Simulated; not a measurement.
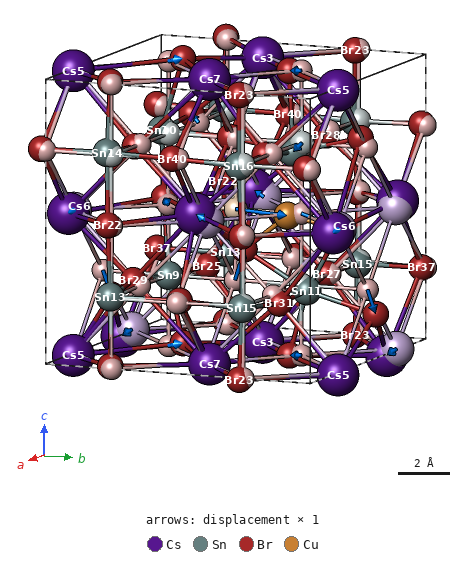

A relaxation of a defect cell of composition Cs8Sn8Br24Cu. The starting structure is drawn faded, the final one solid; blue arrows show the displacements, at their true length.

Style: ball-and-stick. Shown: the cell of the calculation (origin shifted), slightly off an axis.

Theory: DFT, PBEsol, PAW, plane waves. Set-up: plane-wave cutoff 420 eV; k-point mesh 1 × 1 × 1; mesh shifted by (0.25, 0.25, 0.25); collinear spin; atoms relaxed in a fixed cell; force threshold 0.03 eV/Å; at most 80 steps.

What happened in the run?

The Cu atom moves most: 2.29 Å along +b. By element the largest moves are Cu 2.29 Å, Br 1.80 Å, Cs 0.58 Å, Sn 0.56 Å. The cell stays as it was. Among the contacts that change: Br–Cu 2.941 → 5.563 Å, Br–Cs 4.071 → 5.888 Å, Br–Cs 4.081 → 5.867 Å, Cu–Sn 4.070 → 2.577 Å. Bonds break: Br–Cs (4.07 → 5.89 Å), Br–Cs (4.08 → 5.87 Å), Br–Cu (2.87 → 3.94 Å), Br–Cu (2.94 → 5.56 Å). Among the angles between lasting bonds that change: Cs–Br–Cs 90.6° → 139.5°, Br–Cu–Br 90.6° → 132.1°, Sn–Br–Sn 179.6° → 143.0°. After 24 geometry steps the energy has fallen by 1.533 eV per cell of the calculation. The largest force component goes from 0.7 to 0.025 eV/Å. The run took 47 s on 1 × NVIDIA GB300 Max-Q with 8 threads of Arm Neoverse-V2, peak memory 2.3 GiB.
